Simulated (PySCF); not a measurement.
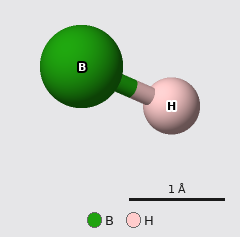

This is the input geometry for a relaxation of BH. Style: ball-and-stick. Shown from a free direction.

The start comes from GFN2-xTB.

Computed with PBE0-D3(BJ)/def2-SVP geometry optimisation, gas phase (PySCF 2.14.0, density-fitted response routines).

```xyz
2

B     0.5852   -0.0059   -0.0055
H    -0.5797    0.0084   -0.0228
```

### What does the optimiser find from here?

The largest moves after the best rigid fit, 0.044 Å, are those of B1 and H2. By element the largest moves are H 0.044 Å, B 0.044 Å. Near-neighbour distances that change, for instance: B1–H2 1.165 → 1.252 Å. The energy falls by 8.11 kJ/mol in 3 geometry steps. Largest force component: 2.1 eV/Å at the start, 0.00093 eV/Å at the end.

History of the run:

```json
{"step": "0", "E − E(0), kJ/mol": "0.00", "largest force component, eV/Å": "2.0729"}
{"step": "1", "E − E(0), kJ/mol": "-8.03", "largest force component, eV/Å": "0.1829"}
{"step": "2", "E − E(0), kJ/mol": "-8.11", "largest force component, eV/Å": "0.0360"}
{"step": "3", "E − E(0), kJ/mol": "-8.11", "largest force component, eV/Å": "0.0009"}
```

Final geometry:

```xyz
2

B     0.6288   -0.0064   -0.0049
H    -0.6233    0.0090   -0.0234
```

The PBE0-D3(BJ)/def2-SVP geometry optimisation behind this (2 atoms in its input) took 0.8 s on one thread (processor not recorded).
